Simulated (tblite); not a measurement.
**Molecular dynamics of SiN₂H₆ (part 1 of 2)**

- system: SiN₂H₆, SMILES N[SiH2]N
- method: GFN2-xTB Langevin dynamics, gas phase (tblite 0.8.0)

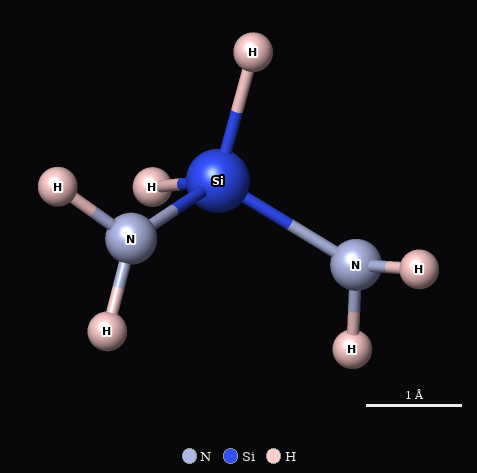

The input geometry (ball-and-stick view, seen at a tilt).

### Input file
```
{"job": {"kind": "md", "xc": "GFN2-xTB", "basis": "xTB", "temperature": 400, "steps": 2000, "every": 50}, "charge": 0, "multiplicity": 1}
N      1.507952    -0.014291     0.232491
Si    -0.105777     0.582849     0.159556
N     -1.253052    -0.660824    -0.212607
H      1.710845    -0.748861     0.890450
H      2.011564    -0.178952    -0.623340
H     -0.471894     1.027746     1.500513
H     -0.037231     1.672508    -0.822326
H     -2.233242    -0.456084    -0.108468
H     -1.115603    -1.218096    -1.041450
```

The first line tells a small driver script what to run in tblite; the rest is the geometry in Å.

Machine: 1 CPU thread, shared host.

Launch command:
```bash
OMP_NUM_THREADS=1 python <driver script> task.json out
```

### Log
```
t/fs     T/K      E/eV
    0.0   372.1   -290.01004
   25.0   385.8   -289.74292
   50.0   329.9   -289.63741
   75.0   365.9   -289.62296
  100.0   597.7   -289.65134
  125.0   564.2   -289.49769
  150.0   612.5   -289.55323
  175.0   797.4   -289.64295
  200.0   530.2   -289.31730
  225.0   576.2   -289.55563
  250.0   363.1   -289.39577
  275.0   321.3   -289.38980
  300.0   385.1   -289.27225
  325.0   485.2   -289.50596
  350.0   683.3   -289.57307
  375.0   880.9   -289.67061
  400.0   676.5   -289.60235
  425.0   657.0   -289.37554
  450.0   689.9   -289.48716
  475.0   606.7   -289.55716
  500.0   325.5   -289.66443
  525.0   437.5   -289.75242
  550.0   413.2   -289.72193
  575.0   451.3   -289.67044
  600.0   465.2   -289.55937
  625.0   386.6   -289.75970
  650.0   375.7   -289.63615
  675.0   479.3   -289.49981
  700.0   516.9   -289.38225
  725.0   444.9   -289.24381
  750.0   567.4   -289.26491
  775.0   686.3   -289.24789
  800.0   796.1   -289.56248
  825.0   477.7   -289.35744
  850.0   594.2   -289.43348
  875.0   557.6   -289.66400
  900.0   606.2   -289.50056
  925.0   507.9   -289.37528
  950.0   492.1   -289.21357
  975.0   667.8   -289.39498
 1000.0   677.7   -289.38024
```

### Trajectory as extended XYZ (Å, eV, eV/Å), 41 frames, from step=0 to step=40
```
9
Properties=species:S:1:pos:R:3:forces:R:3 step=0 time_fs=0.0 energy=-290.01004 temperature=372.1
N     1.5080   -0.0143    0.2325   -0.0001   0.0025   0.0018
Si   -0.1058    0.5828    0.1596    0.0007   0.0042  -0.0019
N    -1.2531   -0.6608   -0.2126    0.0082  -0.0002   0.0037
H     1.7108   -0.7489    0.8904    0.0048  -0.0035  -0.0029
H     2.0116   -0.1790   -0.6233   -0.0054  -0.0001   0.0017
H    -0.4719    1.0277    1.5005   -0.0021   0.0021   0.0000
H    -0.0372    1.6725   -0.8223    0.0022  -0.0027   0.0021
H    -2.2332   -0.4561   -0.1085   -0.0083   0.0012  -0.0005
H    -1.1156   -1.2181   -1.0414   -0.0001  -0.0035  -0.0040
9
Properties=species:S:1:pos:R:3:forces:R:3 step=1 time_fs=25.0 energy=-289.74292 temperature=385.8
N     1.5052    0.0037    0.2571    0.8689  -0.3605  -0.8815
Si   -0.0813    0.5368    0.1990   -1.6665   0.8991   0.0585
N    -1.3015   -0.6418   -0.3280   -0.6724   0.5870   0.5730
H     2.0477   -0.2754    1.0391    0.0963  -0.2473   0.3534
H     1.8540   -0.3539   -0.6163    0.3710  -0.1580   0.1567
H    -0.2514    1.0716    1.5796   -0.2997  -0.3416  -0.4295
H    -0.0153    1.6960   -0.7589   -0.1688  -0.4137   0.2143
H    -2.2469   -0.5580    0.0885    1.0292  -0.0199  -0.0517
H    -1.5011   -0.7359   -1.3167    0.4420   0.0548   0.0068
9
Properties=species:S:1:pos:R:3:forces:R:3 step=2 time_fs=50.0 energy=-289.63741 temperature=329.9
N     1.6003   -0.0232    0.2240   -1.4571   0.0424  -1.6077
Si   -0.1020    0.5178    0.2141    1.5370  -0.6910  -0.2275
N    -1.3337   -0.5226   -0.3624   -1.3785  -0.5302  -0.4153
H     1.9296   -0.1722    1.1383    0.6350  -0.4578   0.8254
H     1.9172   -0.7464   -0.4377   -0.2575   0.6401   0.7304
H    -0.4340    0.5298    1.5907   -0.2026   0.4017   1.0578
H    -0.0723    1.6762   -0.6308    0.0301   0.5754  -0.2112
H    -2.1814   -0.7354    0.2284    1.3697   0.3688  -1.3521
H    -1.5102   -0.4626   -1.3804   -0.2760  -0.3493   1.2002
9
Properties=species:S:1:pos:R:3:forces:R:3 step=3 time_fs=75.0 energy=-289.62296 temperature=365.9
N     1.5461   -0.0794    0.2608   -0.7433   0.3114   0.8747
Si   -0.1046    0.5029    0.2732    1.1304   1.2990  -0.1033
N    -1.2705   -0.4945   -0.5016    1.9529  -0.4077   0.8735
H     2.0498   -0.2070    1.1756   -0.6856  -0.2315  -1.9335
H     1.7487   -0.6614   -0.5451    0.5263  -0.0564   0.8356
H    -0.5471    0.7722    1.6325   -0.0299  -0.2406   0.2012
H    -0.0784    1.8843   -0.3870    0.0669  -0.6769   0.1653
H    -2.1359   -0.4161   -0.0927   -2.2554  -0.0104   1.0289
H    -1.3853   -0.4723   -1.4630    0.0378   0.0130  -1.9424
9
Properties=species:S:1:pos:R:3:forces:R:3 step=4 time_fs=100.0 energy=-289.65134 temperature=597.7
N     1.3928   -0.1493    0.2730    0.6418   0.3687  -0.6332
Si   -0.0905    0.5648    0.3164   -3.7216   1.2474   0.3775
N    -1.1430   -0.5134   -0.5788   -0.4868   0.1578  -0.2197
H     1.8669   -0.3117    1.0912    1.3751  -0.5116   1.6642
H     1.6644   -0.6669   -0.5057    0.6368  -0.8869  -0.9752
H    -0.7355    0.5545    1.7012    0.5584   0.0850  -0.7636
H    -0.1080    1.9639   -0.2834    0.1521  -0.6110   0.3360
H    -2.1683   -0.5585   -0.4174    1.3187   0.2601  -0.3326
H    -0.9200   -0.5448   -1.5773   -0.4744  -0.1097   0.5466
9
Properties=species:S:1:pos:R:3:forces:R:3 step=5 time_fs=125.0 energy=-289.49769 temperature=564.2
N     1.4064   -0.2017    0.3498   -0.0781  -0.2982   0.4459
Si   -0.1995    0.6376    0.3488    1.0626  -1.7849  -1.2235
N    -0.9873   -0.5476   -0.7517    0.6186   2.1175   2.0577
H     1.9800   -0.2655    1.2197   -0.8781   0.2595  -1.1460
H     1.5443   -1.0971   -0.1823   -0.4473   1.4093   0.8225
H    -0.8103    0.5919    1.6935    0.0018   0.0417  -0.3061
H    -0.0748    2.1055   -0.1482   -0.0601  -1.1661   0.2861
H    -1.9722   -0.6755   -0.7494   -0.2654  -0.1590  -0.3675
H    -0.4291   -1.0666   -1.3761    0.0459  -0.4198  -0.5691
9
Properties=species:S:1:pos:R:3:forces:R:3 step=6 time_fs=150.0 energy=-289.55323 temperature=612.5
N     1.3719   -0.0812    0.3893    1.2348   2.3034   1.7282
Si   -0.2288    0.5679    0.3296    1.0176   0.9313   0.2822
N    -0.9025   -0.5736   -0.7156   -1.7660   0.4128  -0.2290
H     2.1284    0.0821    1.0860   -1.1280   0.7750  -0.4959
H     1.5134   -1.0147    0.2512   -0.2365  -2.9736  -0.8509
H    -1.2628    0.6131    1.4006    0.5252   0.1377  -0.0619
H     0.0446    1.8776   -0.3696   -0.2131  -0.3499   0.5520
H    -1.6287   -0.1069   -1.2494    0.1191  -0.7897  -0.2294
H    -0.3863   -1.2389   -1.2225    0.4470  -0.4470  -0.6952
9
Properties=species:S:1:pos:R:3:forces:R:3 step=7 time_fs=175.0 energy=-289.64295 temperature=797.4
N     1.4208    0.0769    0.4399    1.6432  -3.3226   0.2634
Si   -0.2008    0.5184    0.2862   -1.8315  -1.5921   1.2942
N    -0.9991   -0.6311   -0.7390    0.1517  -0.4058  -1.3064
H     2.0778    0.5903    0.9522    0.6010   1.4681   0.4774
H     1.7010   -0.9058    0.7914   -1.1532   1.6193  -1.0972
H    -0.9003    0.2218    1.6127    0.1355   0.2959  -0.5568
H    -0.2838    1.8926    0.0148    0.0536   1.2874  -0.4649
H    -1.9197   -0.4695   -1.1799    0.9401   0.0860   0.6431
H    -0.4143   -1.1257   -1.4402   -0.5404   0.5639   0.7472
9
Properties=species:S:1:pos:R:3:forces:R:3 step=8 time_fs=200.0 energy=-289.31730 temperature=530.2
N     1.5006    0.1757    0.3855    0.6902   1.1257   0.4568
Si   -0.2197    0.4406    0.3416    0.8228   0.9948  -2.7375
N    -1.0530   -0.6864   -0.7278    1.1349   0.2347  -0.5507
H     1.9497    1.1041    0.6458   -0.4191  -1.9291  -0.3815
H     2.0709   -0.6298    0.6999   -0.9166   0.9100  -0.2309
H    -0.8233    0.6343    1.5835   -0.8675  -0.1152   1.3116
H    -0.1746    1.9607   -0.3878   -0.1176  -1.3875   0.7070
H    -1.9911   -0.5708   -1.0409   -0.9630   0.3367   0.8200
H    -0.6314   -0.7345   -1.6611    0.6359  -0.1702   0.6052
9
Properties=species:S:1:pos:R:3:forces:R:3 step=9 time_fs=225.0 energy=-289.55563 temperature=576.2
N     1.4680    0.2095    0.3214   -1.0540   0.7537  -1.4128
Si   -0.2279    0.4399    0.3430   -0.0681   0.4224   0.3296
N    -0.9341   -0.6838   -0.7159   -1.8940  -0.5343  -0.3242
H     1.9815    1.0563    0.3481    0.7026   0.3111   0.2686
H     1.6873   -0.4440    0.9965    1.2201  -1.2374   1.3731
H    -0.8473    0.1575    1.6716    0.1464   0.1309  -0.3993
H    -0.5296    1.7603   -0.1638    0.0340   0.6193   0.1333
H    -1.9265   -0.4748   -0.6264   -0.2367  -0.5123   0.3650
H    -0.9176   -0.7806   -1.7123    1.1496   0.0467  -0.3331
9
Properties=species:S:1:pos:R:3:forces:R:3 step=10 time_fs=250.0 energy=-289.39577 temperature=363.1
N     1.4724    0.2154    0.3148   -0.4354  -0.1716   0.2836
Si   -0.3032    0.4944    0.3224    2.0208   0.4321   1.8856
N    -0.8758   -0.7297   -0.6999   -0.8657  -1.0067  -0.9167
H     2.1476    0.9761    0.2122   -0.4404  -0.6220   0.3070
H     1.8273   -0.5688    0.9137   -0.4321   1.4011  -0.9239
H    -0.6670    0.0016    1.6642   -0.3429   0.0919  -0.0871
H    -0.5053    2.0440    0.3835    0.0106  -1.2793  -0.5833
H    -1.4334   -1.5921   -0.5054    0.7198   1.5460  -0.2048
H    -0.6997   -0.5851   -1.6899   -0.2347  -0.3916   0.2395
9
Properties=species:S:1:pos:R:3:forces:R:3 step=11 time_fs=275.0 energy=-289.38980 temperature=321.3
N     1.3823    0.3173    0.3081    4.4400   1.3763   0.2959
Si   -0.2516    0.4892    0.3562   -3.2658  -1.9900  -0.9370
N    -0.8620   -0.8006   -0.6932    0.9239   2.4447   0.2563
H     2.0475    1.1474    0.3551   -1.2486  -1.4571   0.0379
H     1.8770   -0.5005    0.6263   -0.0807  -0.0347   0.0505
H    -1.1107    0.3217    1.5473    0.3883   0.1647  -0.0665
H    -0.5165    1.5018   -0.5676   -0.2444   1.7118  -0.5446
H    -1.2337   -1.5681   -0.2717   -1.1063  -2.3908   1.0082
H    -0.7679   -0.9118   -1.6799    0.1936   0.1751  -0.1006
9
Properties=species:S:1:pos:R:3:forces:R:3 step=12 time_fs=300.0 energy=-289.27225 temperature=385.1
N     1.5283    0.3934    0.3198   -3.2962  -2.2165  -2.1243
Si   -0.2857    0.5061    0.2044    1.7011   0.6929   0.8827
N    -0.9543   -0.9307   -0.5089   -0.5092  -0.0296   1.5354
H     2.0646    0.9912    0.8082    1.6610   3.2499   1.5326
H     1.7536   -0.4464    0.7940    0.1361  -1.4277   0.0657
H    -0.6564    0.5812    1.6516   -0.4194  -0.2530  -0.4282
H    -0.4135    1.9437   -0.3002   -0.1838  -1.0806  -0.1213
H    -1.4938   -1.6433    0.0777    1.1594   1.4412  -1.5795
H    -0.7691   -1.1273   -1.4775   -0.2490  -0.3766   0.2370
9
Properties=species:S:1:pos:R:3:forces:R:3 step=13 time_fs=325.0 energy=-289.50596 temperature=485.2
N     1.4719    0.4137    0.3866    1.5186   1.8255   1.7926
Si   -0.2361    0.4661    0.1699    0.6745   2.0701  -0.0052
N    -0.9900   -0.8715   -0.4682    0.3231  -0.7854  -1.2133
H     1.8423    1.2690    0.9896   -0.8234  -2.3439  -1.6466
H     2.0745   -0.3965    0.5758   -0.7111   0.5589  -0.0461
H    -1.1011    0.7173    1.2930   -0.1206   0.3181   0.6852
H    -0.4230    1.4911   -0.8826    0.1737   0.0606   0.2258
H    -1.6508   -1.3076    0.1102   -0.5579  -1.0978   0.2642
H    -0.3830   -1.4367   -1.0313   -0.4769  -0.6061  -0.0567
9
Properties=species:S:1:pos:R:3:forces:R:3 step=14 time_fs=350.0 energy=-289.57307 temperature=683.3
N     1.4413    0.4285    0.5037   -0.9817  -0.7640  -1.1277
Si   -0.2175    0.5310    0.1320   -1.8636  -1.9530   0.0875
N    -0.9954   -1.0049   -0.5366    0.4539   0.6078   2.0156
H     1.8374    1.2943    0.6486    1.2099   1.8150   0.3929
H     1.8878   -0.2824    1.0025    0.4998  -1.0000   0.7049
H    -0.9847    0.9667    1.3718    0.2173  -0.2415  -0.6063
H    -0.4086    1.3883   -0.9876    0.0531   0.6405  -0.4945
H    -1.6552   -1.3689    0.2016    0.9634   0.2597  -1.2484
H    -0.3393   -1.7621   -0.7825   -0.5521   0.6355   0.2761
9
Properties=species:S:1:pos:R:3:forces:R:3 step=15 time_fs=375.0 energy=-289.67061 temperature=880.9
N     1.4033    0.4028    0.5436    0.0066  -0.6732   1.1244
Si   -0.2625    0.5350    0.0539   -0.3846   1.2883   0.5926
N    -0.8352   -0.9963   -0.4056    0.3274  -2.7454  -0.6268
H     2.0035    1.2425    0.6415   -0.8153  -1.0762   0.1003
H     1.4353   -0.2404    1.3932    0.4746   1.3948  -1.4261
H    -1.1117    0.9331    1.2636    0.2751  -0.1312  -0.5895
H    -0.4130    1.6360   -0.9694    0.2105  -0.5981   0.3429
H    -1.8003   -1.3354   -0.4683    0.6477   0.7727   0.1447
H    -0.2306   -1.8465   -0.6024   -0.7419   1.7684   0.3373
9
Properties=species:S:1:pos:R:3:forces:R:3 step=16 time_fs=400.0 energy=-289.60235 temperature=676.5
N     1.3593    0.2963    0.5270   -0.8309   1.5336  -1.3024
Si   -0.3168    0.6004    0.0360    3.0384  -0.7162  -1.1161
N    -0.7542   -1.0296   -0.2629   -2.3537  -0.5890  -2.5132
H     1.9663    1.1128    0.3894   -0.2170  -0.8452   0.6413
H     1.5802   -0.2923    1.2908    0.2840  -0.1000   0.6095
H    -1.2494    1.1162    0.9110   -1.4001   0.7517   1.3747
H    -0.0391    1.5284   -1.0834   -0.2202  -0.1510   0.0445
H    -1.2915   -1.2288   -1.1715    0.4424   0.7222   1.8704
H    -0.0429   -1.7010   -0.3704    1.2570  -0.6061   0.3912
9
Properties=species:S:1:pos:R:3:forces:R:3 step=17 time_fs=425.0 energy=-289.37554 temperature=657.0
N     1.3472    0.2624    0.4270   -1.2028  -1.3784   0.4350
Si   -0.2943    0.6516    0.0865   -0.7454  -2.1882   0.2628
N    -0.7910   -1.0437   -0.2843    1.0940  -0.3696   0.6374
H     2.0786    0.8983    0.4465    1.2395   1.1658   0.2894
H     1.4120   -0.4601    1.1449    0.3778   0.4885  -0.2988
H    -1.1482    1.2155    1.2069    0.4608  -0.3380  -0.6544
H    -0.3078    1.2849   -1.1715   -0.0337   0.9514  -0.8364
H    -1.0791   -1.4519   -1.1464   -1.2242   0.9657  -0.8483
H    -0.0191   -1.7210   -0.2028    0.0340   0.7028   1.0133
9
Properties=species:S:1:pos:R:3:forces:R:3 step=18 time_fs=450.0 energy=-289.48716 temperature=689.9
N     1.4530    0.3749    0.4086   -0.4994  -0.3552   1.1141
Si   -0.2972    0.5338    0.0550    1.9154   4.0815   1.3278
N    -0.8633   -0.9729   -0.2526   -1.1908  -4.3684  -2.5226
H     1.9774    1.1873    0.7171   -0.3299   0.1656  -0.4430
H     1.6589   -0.2946    1.1784   -0.3869   0.3201  -0.9322
H    -1.1434    0.9753    1.2706    0.5425  -0.1672  -0.7149
H    -0.3720    1.6891   -1.0093    0.0547  -1.2183   0.7702
H    -1.1259   -1.1738   -1.2493    0.0992   0.4160   1.2875
H    -0.4202   -1.8657    0.0311   -0.2049   1.1260   0.1130
9
Properties=species:S:1:pos:R:3:forces:R:3 step=19 time_fs=475.0 energy=-289.55716 temperature=606.7
N     1.4243    0.5392    0.4326    2.4433   1.5232   0.0417
Si   -0.2283    0.4798    0.1139   -0.5238  -2.2156  -0.8204
N    -1.0014   -1.0451   -0.3593    0.5433   1.9810  -0.2975
H     1.8859    1.4701    0.4808   -0.8443  -0.7666  -0.3321
H     2.0558   -0.0134    0.9647   -0.1683  -0.9590   0.3388
H    -0.8920    1.0633    1.1709   -1.3741   0.6190   1.8823
H    -0.3760    1.3011   -1.0042   -0.1890   0.9287  -1.4743
H    -0.8788   -1.2079   -1.3510   -0.0651  -0.3034   0.2487
H    -0.8193   -1.8554    0.1722    0.1779  -0.8072   0.4128
9
Properties=species:S:1:pos:R:3:forces:R:3 step=20 time_fs=500.0 energy=-289.66443 temperature=325.5
N     1.4736    0.6437    0.3974    0.6275  -1.8587   0.3646
Si   -0.2243    0.4427    0.1593   -1.5718   0.0031   0.2941
N    -1.0307   -1.0287   -0.3958    0.5682   1.1378   1.6726
H     1.9882    1.2958   -0.1302    0.2556   1.0262  -0.5788
H     2.1109   -0.1750    0.4601   -0.9184   0.6161   0.1994
H    -0.9404    0.5918    1.5404    0.7168  -0.0631  -1.0414
H    -0.6590    1.4594   -0.8362    0.2127  -0.2349   0.2944
H    -0.8174   -1.4260   -1.2834    0.1063  -0.4983  -0.1362
H    -1.1186   -1.6672    0.4002    0.0032  -0.1283  -1.0687
9
Properties=species:S:1:pos:R:3:forces:R:3 step=21 time_fs=525.0 energy=-289.75242 temperature=437.5
N     1.5027    0.5386    0.2702   -0.0621   0.2347  -0.6634
Si   -0.2558    0.4619    0.1830    1.7016   0.6612   1.3063
N    -1.0226   -0.9624   -0.3396   -0.0095   0.4668  -1.7345
H     2.0949    0.9076   -0.4910   -0.5634  -0.5255   0.8376
H     2.0288   -0.0141    0.9431   -0.2217   0.2876  -0.5099
H    -0.4776    0.4195    1.6514   -0.2993   0.1210  -0.3263
H    -0.5634    1.6971   -0.5438   -0.1716  -0.3413  -0.0620
H    -0.9582   -1.2096   -1.3371   -0.2248  -0.1945   1.0329
H    -1.1997   -1.6954    0.2981   -0.1491  -0.7100   0.1194
```

The tblite run behind this (9 atoms in its input) took 17 s (wall time) on one thread (processor not recorded).
